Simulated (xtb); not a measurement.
# Run report: C₂H₆SSi, geometry relaxation (part 1 of 2)

The run: geometry relaxation of C₂H₆SSi. Method and program: GFN1-xTB (xtb 6.7.1).

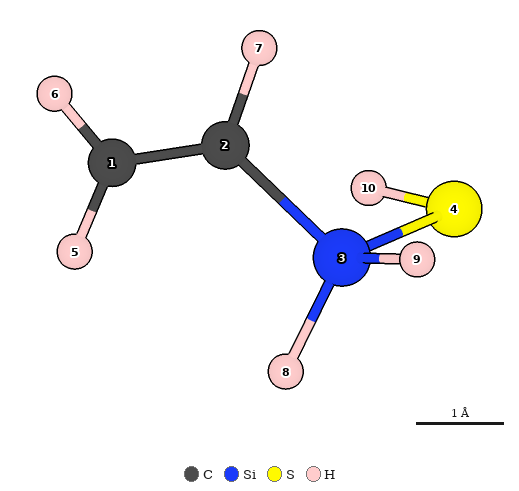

**Figure 1.** The input geometry (ball-and-stick view, seen at a tilt; atoms are numbered from 1 in the order of the input). Bond lengths as drawn: C–C 1.32 Å, C–H 1.05 to 1.19 Å, C–Si 1.87 Å, H–S 1.32 Å, H–Si 1.34 to 1.50 Å and S–Si 2.21 Å.

## Summary

```csv
quantity,value
outcome,converged
electrons treated,24
total energy,−13.028887 hartree
dispersion energy,−0.003644 hartree
basis functions,40
HOMO,−11.59 eV
LUMO,−7.25 eV
dipole moment,1.77 D
hardware,"1 thread of Arm Neoverse V1, 24 GiB of memory available, shared host"
peak memory,0.074 GiB
```

## The input (in.coord)
```
$coord angs
    -1.4971090     0.9187180    -0.3775130  C
    -0.4069830     0.6391050     0.3134280  C
     0.4450720    -1.0199390     0.4699950  Si
     2.5800060    -0.7715980    -0.0625190  S
    -1.9665610     0.1485400    -1.0461220  H
    -1.9305620     1.8742770    -0.3408000  H
     0.0879000     1.5209640     0.9451120  H
    -0.1697990    -1.9634190    -0.5192230  H
     0.5123100    -1.4733070     1.7308400  H
     2.3660260    -0.0937480    -1.1730800  H
$end
```

## File xcontrol
```
$fix
   atoms: 8,9
$end
```

Command:
```bash
xtb in.coord --gfn1 --pop --input xcontrol -u 0 -o sloppy > out.txt 2> xtb.err
```

## What the program printed
```
* xtb version 6.7.1
   ID    Z sym.   atoms
    1    6 C      1, 2
    2   14 Si     3
    3   16 S      4
    4    1 H      5-10

           -------------------------------------------------
          |                Calculation Setup                |
           -------------------------------------------------

          program call               : xtb in.coord --gfn1 --pop --input xcontrol -u 0 -o sloppy
          coordinate file            : in.coord
          omp threads                :                     1

########################################################################
[WARNING] Please study the warnings concerning your input carefully
-1- prog_main_parseArguments: The use of '--gfn1' is discouraged, please use '--gfn 1' next time
########################################################################

           -------------------------------------------------
          |                 G F N 1 - x T B                 |
           -------------------------------------------------

      * Hamiltonian:
        H0-scaling (s, p, d)           1.850000    2.250000    2.000000
        zeta-weighting                 0.000000
      * Dispersion:
        s8                             2.400000
        a1                             0.630000
        a2                             5.000000
        s9                             0.000000
      * Repulsion:
        kExp                           1.500000
        rExp                           1.000000
      * Coulomb:
        alpha                          2.000000
        third order                    atomic
        anisotropic                    false
      * Halogen bond correction:
        rad-scale                      1.300000
        damping                        0.440000

          ...................................................
          :                      SETUP                      :
          :.................................................:
          :  # basis functions                  40          :
          :  # atomic orbitals                  38          :
          :  # shells                           22          :
          :  # electrons                        24          :
          :  # halogen bonds                     0          :
          :  max. iterations                   250          :
          :  Hamiltonian                  GFN1-xTB          :
          :  restarted?                      false          :
          :  GBSA solvation                  false          :
          :  PC potential                    false          :
          :  electronic temp.          300.0000000     K    :
          :  accuracy                    1.0000000          :
          :  -> integral cutoff          0.2500000E+02      :
          :  -> integral neglect         0.1000000E-07      :
          :  -> SCF convergence          0.1000000E-05 Eh   :
          :  -> wf. convergence          0.2000000E-04 e    :
          :  Broyden damping             0.4000000          :
          :  net charge                          0          :
          :  unpaired electrons                  0          :
          ...................................................

 iter      E             dE          RMSdq      gap      omega  full diag
   1    -13.1413265 -0.131413E+02  0.698E+00    4.08       0.0  T
   2    -13.1579832 -0.166566E-01  0.419E+00    3.98       1.0  T
   3    -13.1571265  0.856654E-03  0.607E-01    3.78       1.0  T
   4    -13.1594127 -0.228614E-02  0.187E-01    3.99       1.0  T
   5    -13.1596667 -0.254006E-03  0.201E-02    3.95       1.6  T
   6    -13.1596690 -0.229789E-05  0.805E-03    3.94       3.9  T
   7    -13.1596691 -0.149443E-06  0.288E-03    3.94      11.0  T
   8    -13.1596691 -0.246485E-07  0.337E-04    3.94      93.8  T
   9    -13.1596691 -0.216684E-09  0.762E-05    3.94     415.0  T
  10    -13.1596691 -0.265352E-10  0.376E-05    3.94     841.7  T

   *** convergence criteria satisfied after 10 iterations ***

         #    Occupation            Energy/Eh            Energy/eV
      -------------------------------------------------------------
         1        2.0000           -0.8451275             -22.9971
       ...           ...                  ...                  ...
         6        2.0000           -0.5213278             -14.1861
         7        2.0000           -0.5009625             -13.6319
         8        2.0000           -0.4689741             -12.7614
         9        2.0000           -0.4568144             -12.4306
        10        2.0000           -0.4428630             -12.0509
        11        2.0000           -0.4337252             -11.8023
        12        2.0000           -0.4145118             -11.2794 (HOMO)
        13                         -0.2695801              -7.3356 (LUMO)
        14                         -0.1825758              -4.9681
        15                         -0.1671565              -4.5486
        16                         -0.1392628              -3.7895
        17                         -0.1264334              -3.4404
       ...                                ...                  ...
        38                          1.8169764              49.4424
      -------------------------------------------------------------
                  HL-Gap            0.1449317 Eh            3.9438 eV
             Fermi-level           -0.3420459 Eh           -9.3075 eV

 SCC (total)                   0 d,  0 h,  0 min,  0.008 sec
 SCC setup                      ...        0 min,  0.000 sec (  1.064%)
 Dispersion                     ...        0 min,  0.000 sec (  0.376%)
 classical contributions        ...        0 min,  0.000 sec (  0.095%)
 integral evaluation            ...        0 min,  0.002 sec ( 22.665%)
 iterations                     ...        0 min,  0.003 sec ( 35.394%)
 molecular gradient             ...        0 min,  0.003 sec ( 39.051%)
 printout                       ...        0 min,  0.000 sec (  1.181%)

         :::::::::::::::::::::::::::::::::::::::::::::::::::::
         ::                     SUMMARY                     ::
         :::::::::::::::::::::::::::::::::::::::::::::::::::::
         :: total energy             -13.010452673855 Eh    ::
         :: gradient norm              0.130777152236 Eh/a0 ::
         :: HOMO-LUMO gap              3.943792913724 eV    ::
         ::.................................................::
         :: SCC energy               -13.159669128864 Eh    ::
         :: -> electrostatic           0.006886032906 Eh    ::
         :: repulsion energy           0.152874205368 Eh    ::
         :: dispersion energy         -0.003657750359 Eh    ::
         :: halogen bond corr.         0.000000000000 Eh    ::
         :: add. restraining           0.000000000000 Eh    ::
         :: total charge              -0.000000000000 e     ::
         :::::::::::::::::::::::::::::::::::::::::::::::::::::

      -----------------------------------------------------------
     |                   =====================                   |
     |                        A N C O P T                        |
     |                   =====================                   |
     |               Approximate Normal Coordinate               |
     |                Rational Function Optimizer                |
      -----------------------------------------------------------

          ...................................................
          :                      SETUP                      :
          :.................................................:
          :   optimization level            sloppy          :
          :   max. optcycles                   200          :
          :   ANC micro-cycles                  20          :
          :   degrees of freedom                21          :
          :.................................................:
          :   RF solver                   davidson          :
          :   write xtbopt.log                true          :
          :   linear?                        false          :
          :   energy convergence         0.1000000E-03 Eh   :
          :   grad. convergence          0.6000000E-02 Eh/α :
          :   maximum RF displ.          1.0000000          :
          :   Hlow (freq-cutoff)         0.1000000E-01      :
          :   Hmax (freq-cutoff)         5.0000000          :
          :   S6 in model hess.         20.0000000          :
          ...................................................

generating ANC from exact Hessian ...
Using Lindh-Hessian (1995)
 Shifting diagonal of input Hessian by    9.2255585949159741E-003
 Lowest  eigenvalues of input Hessian
   -0.000000    0.000000    0.000000    0.000000    0.000000    0.000000
    0.000000    0.000000    0.000000    0.010000    0.010168    0.011320
    0.011878    0.014149    0.019694    0.028299    0.032088    0.048993
 Highest eigenvalues
    0.475966    0.654338    0.874216    0.888746    1.332290    1.830299

........................................................................
.............................. CYCLE    1 ..............................
........................................................................

 iter      E             dE          RMSdq      gap      omega  full diag
   1    -13.1596691 -0.131597E+02  0.304E-06    3.94       0.0  T
   2    -13.1596691 -0.266454E-13  0.145E-06    3.94   21760.9  T
   3    -13.1596691  0.142109E-13  0.830E-07    3.94   38085.2  T
     SCC iter.                  ...        0 min,  0.001 sec
     gradient                   ...        0 min,  0.003 sec
 * total energy  :   -13.0104527 Eh     change       -0.6521006E-11 Eh
   gradient norm :     0.1190414 Eh/α   predicted     0.0000000E+00 (-100.00%)
   displ. norm   :     0.3260193 α      lambda       -0.3121502E-01
   maximum displ.:     0.2440675 α      in ANC's #13, #14, #16, ...

........................................................................
.............................. CYCLE    2 ..............................
........................................................................

 iter      E             dE          RMSdq      gap      omega  full diag
   1    -13.1772715 -0.131773E+02  0.517E-01    4.11       0.0  T
   2    -13.1802388 -0.296724E-02  0.190E-01    4.43       1.0  T
   3    -13.1804873 -0.248538E-03  0.828E-02    4.41       1.0  T
   4    -13.1804920 -0.472509E-05  0.221E-02    4.41       1.4  T
   5    -13.1804925 -0.507456E-06  0.923E-03    4.41       3.4  T
   6    -13.1804927 -0.149162E-06  0.220E-03    4.41      14.3  T
   7    -13.1804927 -0.144528E-07  0.295E-04    4.41     107.1  T
   8    -13.1804927 -0.134884E-09  0.210E-05    4.41    1508.8  T
   9    -13.1804927 -0.237677E-11  0.619E-06    4.41    5109.6  T
     SCC iter.                  ...        0 min,  0.002 sec
     gradient                   ...        0 min,  0.003 sec
 * total energy  :   -13.0252316 Eh     change       -0.1477895E-01 Eh
   gradient norm :     0.0541838 Eh/α   predicted    -0.1726640E-01 (  16.83%)
   displ. norm   :     0.2648656 α      lambda       -0.9062000E-02
   maximum displ.:     0.1589074 α      in ANC's #9, #7, #5, ...

........................................................................
.............................. CYCLE    3 ..............................
........................................................................

 iter      E             dE          RMSdq      gap      omega  full diag
   1    -13.1746513 -0.131747E+02  0.199E-01    4.39       0.0  T
   2    -13.1749395 -0.288244E-03  0.891E-02    4.29       1.0  T
   3    -13.1749645 -0.250442E-04  0.483E-02    4.30       1.0  T
   4    -13.1749658 -0.129794E-05  0.102E-02    4.30       3.1  T
   5    -13.1749661 -0.292304E-06  0.355E-03    4.30       8.9  T
   6    -13.1749662 -0.336420E-07  0.109E-03    4.30      29.0  T
   7    -13.1749662 -0.178397E-08  0.179E-04    4.30     176.2  T
   8    -13.1749662 -0.411831E-10  0.202E-05    4.30    1564.4  T
     SCC iter.                  ...        0 min,  0.002 sec
     gradient                   ...        0 min,  0.003 sec
 * total energy  :   -13.0281109 Eh     change       -0.2879255E-02 Eh
   gradient norm :     0.0187000 Eh/α   predicted    -0.4848868E-02 (  68.41%)
   displ. norm   :     0.1797714 α      lambda       -0.1357564E-02
   maximum displ.:     0.1221784 α      in ANC's #5, #3, #9, ...

........................................................................
.............................. CYCLE    4 ..............................
........................................................................

 iter      E             dE          RMSdq      gap      omega  full diag
   1    -13.1770400 -0.131770E+02  0.325E-02    4.31       0.0  T
   2    -13.1770422 -0.215725E-05  0.184E-02    4.32       1.7  T
   3    -13.1770423 -0.159372E-06  0.934E-03    4.32       3.4  T
   4    -13.1770424 -0.818035E-07  0.155E-03    4.32      20.4  T
   5    -13.1770424 -0.466957E-08  0.474E-04    4.32      66.7  T
   6    -13.1770424 -0.602666E-09  0.815E-05    4.32     388.2  T
   7    -13.1770424 -0.394760E-10  0.228E-05    4.32    1385.3  T
     SCC iter.                  ...        0 min,  0.002 sec
     gradient                   ...        0 min,  0.003 sec
 * total energy  :   -13.0287480 Eh     change       -0.6371424E-03 Eh
   gradient norm :     0.0079180 Eh/α   predicted    -0.7007177E-03 (   9.98%)
   displ. norm   :     0.0920317 α      lambda       -0.2915754E-03
   maximum displ.:     0.0459236 α      in ANC's #4, #2, #1, ...

........................................................................
.............................. CYCLE    5 ..............................
........................................................................

 iter      E             dE          RMSdq      gap      omega  full diag
   1    -13.1781776 -0.131782E+02  0.397E-02    4.33       0.0  T
   2    -13.1781958 -0.182038E-04  0.170E-02    4.35       1.9  T
   3    -13.1781978 -0.197605E-05  0.650E-03    4.35       4.9  T
   4    -13.1781978 -0.460229E-07  0.178E-03    4.35      17.8  T
   5    -13.1781978 -0.333275E-08  0.694E-04    4.35      45.6  T
   6    -13.1781978 -0.949473E-09  0.145E-04    4.35     218.6  T
   7    -13.1781978 -0.412204E-10  0.246E-05    4.35    1282.9  T
     SCC iter.                  ...        0 min,  0.002 sec
     gradient                   ...        0 min,  0.003 sec
 * total energy  :   -13.0288536 Eh     change       -0.1055381E-03 Eh
   gradient norm :     0.0038539 Eh/α   predicted    -0.1470228E-03 (  39.31%)
   displ. norm   :     0.0583366 α      lambda       -0.1022004E-03
   maximum displ.:     0.0312790 α      in ANC's #1, #8, #2, ...

........................................................................
.............................. CYCLE    6 ..............................
........................................................................
```

Timing: the xtb run behind this (10 atoms in its input) took 0.07 s of wall time on one thread of Arm Neoverse V1. The machine was shared with other jobs, which can slow a run.
